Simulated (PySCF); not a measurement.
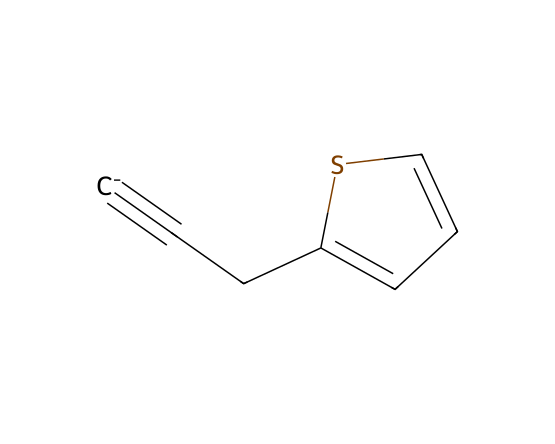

The species has charge −1 and is a spin singlet. The computed structure is the end point of a GFN2-xTB optimisation. No frequency run is at hand to confirm it as a minimum. Level of theory: CAM-B3LYP/def2-SVPD, gas phase (PySCF 2.14.0).

Computed properties:

The species is C7H5S(-) (`[C-]#CCc1cccs1`).
- HOMO energy (Kohn–Sham orbital): −2.39 eV
- mean static polarisability: 109.8 bohr³

The TDDFT CAM-B3LYP/def2-SVPD run behind this (13 atoms in its input) took 61 s of wall time on one thread (processor not recorded).
